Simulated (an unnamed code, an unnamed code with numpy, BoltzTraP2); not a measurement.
# SiGeC2 (invented, CuAu-ordered zincblende type): band edges against volume, part 4 of 4

How does the volume move the gap of SiGeC2 (invented, CuAu-ordered zincblende type)? The cell was relaxed beforehand at this level; its volume lies 2.1 % under that of the starting entry.

unnamed code; DFT PBEsol, scalar-relativistic, plane waves, PAW.

So far, gap on the ground-state mesh (eV): step 2 (tighter thresholds) 1.38; step 9 (effective masses, V/V0 1.03) 1.40; step 12 (curvature at the band edges, V/V0 0.97) 1.36; step 15 (curvature at the band edges, V/V0 0.94) 1.34; step 18 (effective masses, V/V0 0.9) 1.31.

## (20) Band mesh and path, V/V0 0.85 (continued)

The electronic bands at the labelled points (eV, zero at the Fermi level of the run; v1 is the highest filled band, c1 the lowest empty one):

| point | v4 | v3 | v2 | v1 | c1 | c2 | c3 | c4 |
| --- | --- | --- | --- | --- | --- | --- | --- | --- |
| Γ | -4.64 | -1.12 | -0.64 | -0.64 | 1.16 | 3.44 | 5.74 | 7.03 |
| X | -5.87 | -5.72 | -2.49 | -1.98 | 4.41 | 5.62 | 8.14 | 8.44 |
| M | -4.65 | -4.52 | -4.52 | -4.42 | 0.64 | 0.64 | 2.78 | 4.36 |
| Γ | -4.64 | -1.12 | -0.64 | -0.64 | 1.16 | 3.44 | 5.74 | 7.03 |
| Z | -3.36 | -3.36 | -2.79 | -2.79 | 2.97 | 3.82 | 5.44 | 6.08 |
| R | -2.39 | -2.12 | -1.83 | -1.72 | 4.69 | 5.40 | 6.54 | 6.74 |
| A | -6.79 | -6.34 | -6.34 | -6.26 | 4.89 | 4.89 | 8.58 | 9.40 |
| Z | -3.36 | -3.36 | -2.79 | -2.79 | 2.97 | 3.82 | 5.44 | 6.08 |
| jump to X | -5.87 | -5.72 | -2.49 | -1.98 | 4.41 | 5.62 | 8.14 | 8.44 |
| R | -2.39 | -2.12 | -1.83 | -1.72 | 4.69 | 5.40 | 6.54 | 6.74 |
| jump to M | -4.65 | -4.52 | -4.52 | -4.42 | 0.64 | 0.64 | 2.78 | 4.36 |
| A | -6.79 | -6.34 | -6.34 | -6.26 | 4.89 | 4.89 | 8.58 | 9.40 |

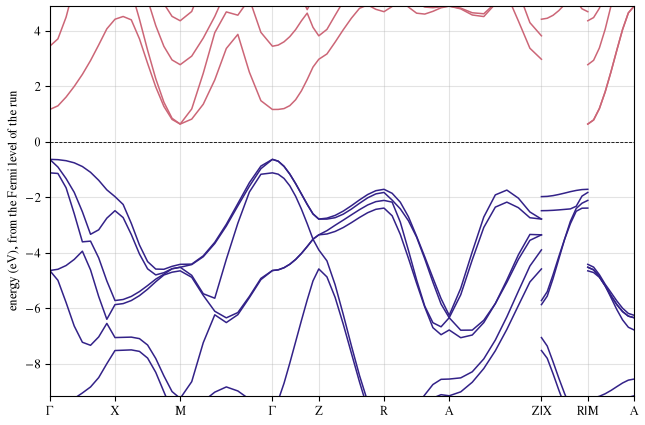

Electronic bands along the path; lines of filled and empty bands in two colours.

On this path the gap is indirect, 1.27 eV, with the valence top at Γ and the conduction bottom at M. The least direct gap is 1.80 eV.

## (21) Curvature at the band edges, V/V0 0.85

File input.yaml:

```yaml
crystal:
  lattice:
    - [2.9927843612, 0.0, 0.0]
    - [0.0, 2.9927843612, 0.0]
    - [0.0, 0.0, 4.2091035895]
  atoms:
    - { symbol: Si, position: [0.0, 0.0, 0.0] }
    - { symbol: Ge, position: [0.5, 0.5, 0.5] }
    - { symbol: C, position: [0.0, 0.5, 0.2361791356] }
    - { symbol: C, position: [0.5, 0.0, 0.7638208644] }
kpoints:
  mp_grid: { grid: [8, 8, 6] }
hamiltonian:
  xc: pbesol
scf:
  occupations: { method: gaussian, width: 0.01 }
  n_extra_bands: 10
output:
  eigenvalues: true
  eigenstates:
    kpoints:
      - [-0.5, -0.5, 0.0]
      - [-0.496189469, -0.5, 0.0]
      - [-0.5, -0.496189469, 0.0]
      - [-0.5, -0.5, 0.005359197]
      - [-0.497305547, -0.497305547, 0.0]
      - [-0.497305547, -0.502694453, 0.0]
      - [-0.497305547, -0.5, 0.003789525]
      - [-0.497305547, -0.5, -0.003789525]
      [... 151 more points cut here ...]
checkpoint:
  read: start.run
  write: ck
  compress: false
  write_wavefunctions: false
  write_every: 100000
```

On the command line:

```bash
$ dft run input.yaml --threads 4 --pin off --max-ram 8192MiB --backend cpu --events-out ev --progress --plain --runs-dir out
```

Numbers of over 12 decimals in the logs are rounded to 6 here.

Log:

```text
[...]
Crystal: 4 atoms, lattice volume = 37.700 Å³
Basis set: ecut = 420 eV, 711 PW (Γ)
Bands: 23, of which v1, the nominal top of the filled ones, is band 13 counted from 1 (12 counted from 0)
Symmetry: 8 space group operations
[...]
k-points: 60 of 384 (time reversal used)
[...]
--- Band table (eV; the first three rows and the last of 60) ---
  k-point 0: bands = [... 9 lower, 8.9182, 12.4387, 12.9241, 12.9241, 14.7219, 17.0016, 19.3008, 20.5875, ... 6 higher]
  k-point 1: bands = [... 9 lower, 9.0975, 12.0722, 12.4948, 12.4948, 14.8139, 17.2775, 19.6359, 20.1479, ... 6 higher]
  k-point 2: bands = [... 9 lower, 9.6122, 10.9640, 11.5521, 11.5521, 15.5202, 18.0335, 18.5889, 20.3837, ... 6 higher]
  k-point 59: bands = [... 9 lower, 6.7751, 7.2175, 7.2175, 7.3041, 18.4462, 18.4462, 22.1415, 22.9596, ... 6 higher]
[key lines of the parts left out:]
SCF converged after 7 iterations
Free energy (F): -5367.280394 eV
Fermi energy:    13.560187 eV
```

Wall time 3.6 s (4 threads of Arm Neoverse V2, shared host); peak memory 0.37 GiB.

At V/V0 = 0.85 the gap is 1.27 eV, from Γ to M, against 1.31 eV (Γ to M) at 0.9.

## (22) The series

This step: DFT PBEsol, scalar-relativistic, plane waves, PAW (unnamed code with numpy post-processing).

Series, by row:

| V/V0 | pressure (GPa) | gap (eV) | VBM | CBM | electron conductivity mass (m_e) | hole conductivity mass (m_e) |
| --- | --- | --- | --- | --- | --- | --- |
| 1.06 | -10.53 | 1.415 | Γ | M | 0.323 | 0.58 |
| 1.03 | -5.67 | 1.399 | Γ | M | 0.319 | 0.575 |
| 1 | 0 | 1.38 | Γ | M | 0.317 | 0.569 |
| 0.97 | 6.6 | 1.362 | Γ | M | 0.313 | 0.566 |
| 0.94 | 14.3 | 1.342 | Γ | M | 0.308 | 0.565 |
| 0.9 | 26.56 | 1.312 | Γ | M | 0.305 | 0.56 |
| 0.85 | 45.89 | 1.272 | Γ | M | 0.3 | 0.555 |

Gap against pressure:

| pressure (GPa) | gap (eV) |
| --- | --- |
| -10.5 | 1.41 |
| -5.7 | 1.40 |
| 0.0 | 1.38 |
| 6.6 | 1.36 |
| 14.3 | 1.34 |
| 26.6 | 1.31 |
| 45.9 | 1.27 |

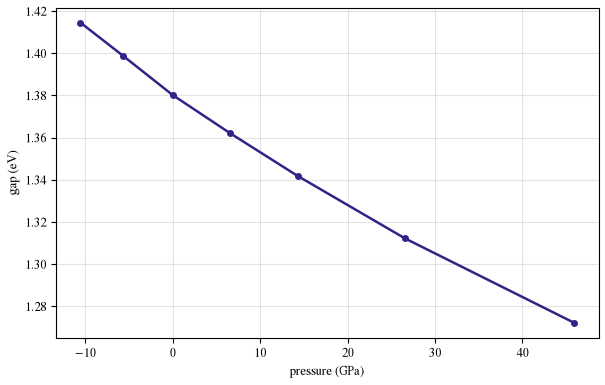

Gap, plotted against pressure.

## (23) What came out

```
V/V0, first and last                             : 1.06 and 0.85
pressure (GPa), first and last                   : -10.53 and 45.89
gap (eV), first and last                         : 1.415 and 1.272
electron conductivity mass (m_e), first and last : 0.323 and 0.3
hole conductivity mass (m_e), first and last     : 0.58 and 0.555
```

**Reading.** A parabola through the 4 points from -10.5 to 6.6 GPa with the conduction minimum at M gives a gap of 1.38 eV and a slope of -3 meV/GPa at zero pressure. The gap narrows with pressure over the whole range. A real crystal may change phase within this range. Semilocal functionals usually give gaps that are too small, and light masses that are too light along with them. Spin–orbit coupling is left out, which can shift and split bands of the heavier elements. The structure was built on a prototype and is not known to exist; its stability against other structures was not tested.

[Launcher and loader lines and one remark on files are left out of these logs.]

[Logs are printed without paths, hosts, clocks, repeated set-up lines and the standing remarks that a program may print on its own settings, such as how far it seeks lower states.]

[Hosts, paths, dates, database ids (printed as entryN), source tags and the programs' standing remarks are cut or masked in the printed files.]
